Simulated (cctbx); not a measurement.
# Bonding in the diffraction of CoSi

CoSi in the cubic space group P2₁3, a = 4.437 Å. Static structure factors of the conventional cell, from a PBE density from GPAW (a 450 eV cutoff and 5 × 5 × 5 k-points), are set against those of free spherical atoms at the same places. The geometry is the one relaxed with PBE. The run is spin-polarised and started ferromagnetic. The right panel gives the relative changes of the structure factors for X-rays and for electrons, without the weakest reflections.

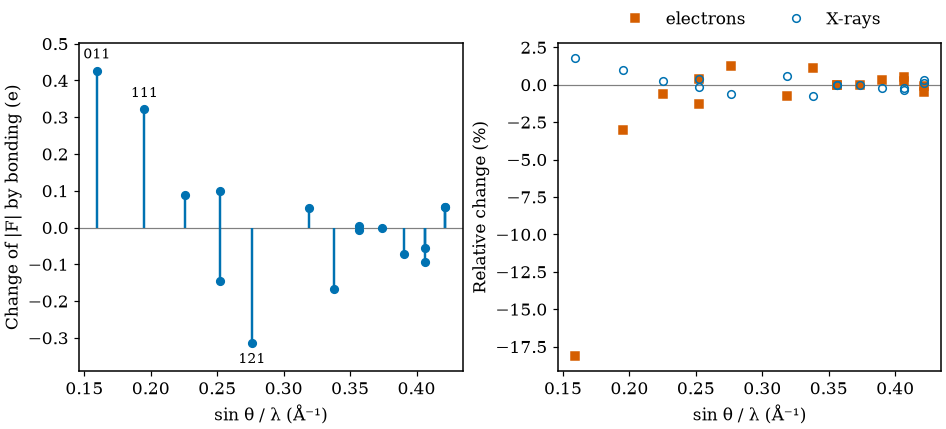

Among the reflections shown the largest change is on 011: |F| goes from 24.16 to 24.59 e, a change of +1.8 %. Electrons feel the nuclei and the electrons together, and at low angles the two nearly cancel, so the same change of density weighs more: for electrons the structure factor of 011 changes by −18.1 %, for X-rays by 1.8 %.

| reflection | d (Å) | free atoms (e) | crystal (e) | change (e) |
| --- | --- | --- | --- | --- |
| 011 | 3.137 | 24.16 | 24.59 | 0.426 |
| 111 | 2.562 | 32.35 | 32.67 | 0.321 |
| 020 | 2.218 | 34.52 | 34.61 | 0.089 |
| 012 | 1.984 | 27.57 | 27.67 | 0.100 |
| 021 | 1.984 | 85.88 | 85.73 | −0.146 |
| 121 | 1.811 | 48.98 | 48.67 | −0.315 |
| 022 | 1.569 | 9.13 | 9.19 | 0.052 |
| 122 | 1.479 | 22.20 | 22.04 | −0.166 |

Values given without a source come from calculations.

Measured cost of this study's runs, whether or not they are used above (CoSi), on shared hosts:

| program | run | level | atoms | k-mesh | cutoff | hardware | wall time |
| --- | --- | --- | --- | --- | --- | --- | --- |
| GPAW | SCF and density | PBE, spin-polarised | 8 | 5×5×5 | 450 eV | 8 MPI ranks of Arm Neoverse N1 | 37 s |
| cctbx | structure factors | – | – | – | – | 1 thread of Arm Neoverse N1 | 0.58 s |

Each time is that of one step. Some steps read the files of earlier runs, which need not all be listed here.
